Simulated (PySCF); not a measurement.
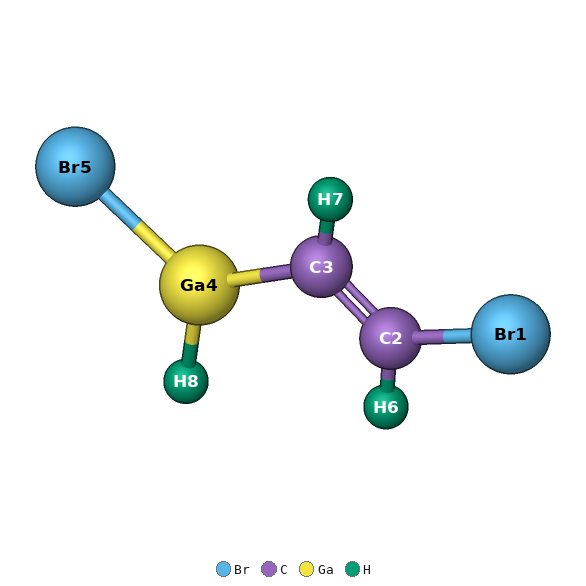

Computed geometry: GFN2-xTB optimisation. No frequency run is at hand to confirm it as a minimum. Properties computed with B3LYP/pcJ-1 (pcSseg-1 on Br) (pcSseg-1 on Ga) indirect spin-spin coupling, non-relativistic, gas phase (PySCF 2.14.0). Isotopes: 13C, 1H.

Give the spin–spin coupling constants of these pairs, with the number of bonds between them: C2/H6, C2/C3, C3/H7, C2/H7, C3/H6.

```
  pair  bonds apart  J (Hz)
C2, H6            1   208.8
C2, C3            1    74.3
C3, H7            1   172.3
C2, H7            2    −8.6
C3, H6            2     9.2
```

The geometry is semi-empirical. Around Br, Ga such bond lengths and angles can be off by a tenth of an ångström or more and by several degrees, and values that hang on the shape move with them.

The PySCF run behind this (8 atoms in its input) took 82 s of wall time on one thread of Arm Neoverse V1, with a peak memory of 0.93 GiB. The host was shared with other jobs, which can slow a run.
